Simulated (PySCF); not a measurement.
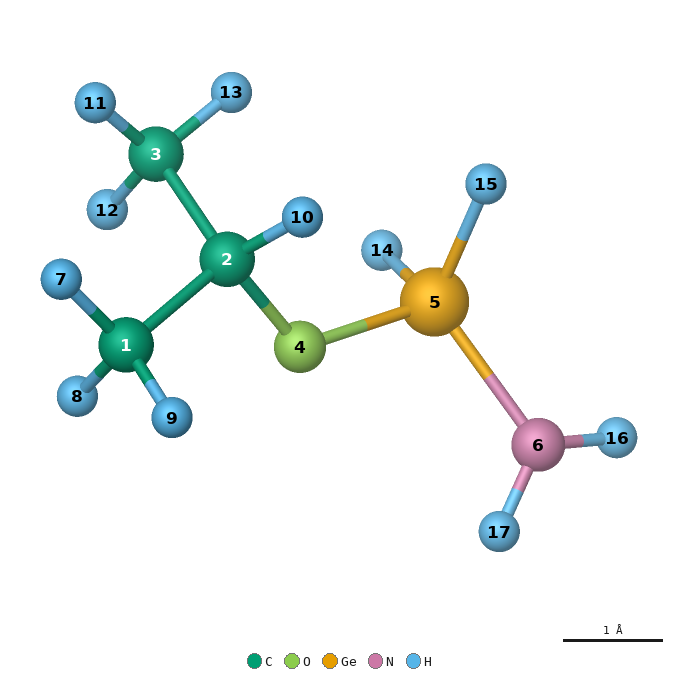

Atoms carry their numbers in the input. Geometry: a frame of a GFN2-xTB molecular-dynamics simulation, not a minimum.

Give these bond angles: C1–C2–C3, C1–C2–O4, C1–C2–H10, C2–C1–H8, C2–C3–H11, C2–C3–H12, C3–C2–H10, O4–C2–H10, O4–Ge5–H14, O4–Ge5–H15, Ge5–N6–H16, N6–Ge5–H15.

| angle | degrees |
| --- | --- |
| C1–C2–C3 | 111.9 |
| C1–C2–O4 | 106.6 |
| C1–C2–H10 | 113.0 |
| C2–C1–H8 | 96.5 |
| C2–C3–H11 | 105.7 |
| C2–C3–H12 | 106.6 |
| C3–C2–H10 | 112.4 |
| O4–C2–H10 | 101.1 |
| O4–Ge5–H14 | 107.1 |
| O4–Ge5–H15 | 104.2 |
| Ge5–N6–H16 | 112.3 |
| N6–Ge5–H15 | 115.4 |

Time and hardware: the PBE0/pcSseg-1 NMR shielding run behind this (17 atoms in its input) took 64 s (wall time) on one thread (processor not recorded).
